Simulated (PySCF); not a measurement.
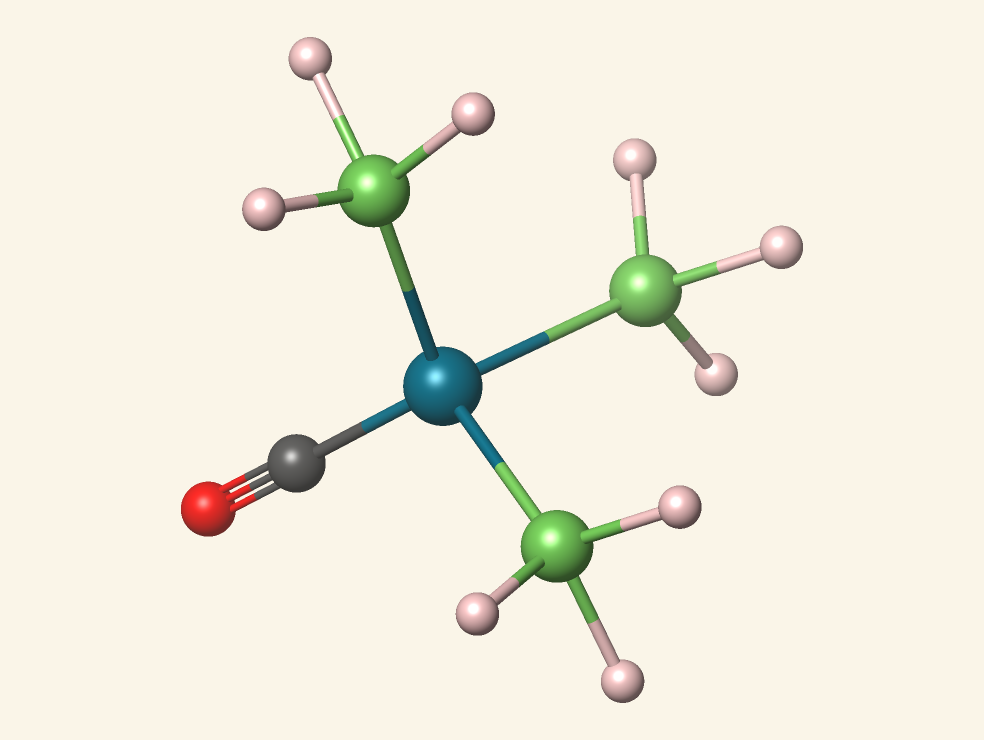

Source: calculation with PySCF.

The picture shows a molecular structure as a ball-and-stick model. Double and triple bonds are drawn as two and three sticks. Colours: palladium blue, arsenic green, hydrogen pink, carbon dark grey, oxygen red.

The species is neutral and a spin singlet.

### What is the molecular formula?

CH₉As₃OPd, 15 atoms: 1 carbon, 9 hydrogen, 3 arsenic, 1 oxygen and 1 palladium.

### Count the bonded pairs by element.

9 As–H, 3 As–Pd, 1 C–O, 1 C–Pd.

### Write the SMILES.

[O+]#[C-]->[Pd](<-[AsH3])(<-[AsH3])<-[AsH3]

Time and hardware: the PBE0-D3(BJ)/def2-SVP geometry optimisation behind this (15 atoms in its input) took 10 min on one thread of Arm Neoverse V1, with a peak memory of 1.3 GiB. The host was shared, so the time is rough.
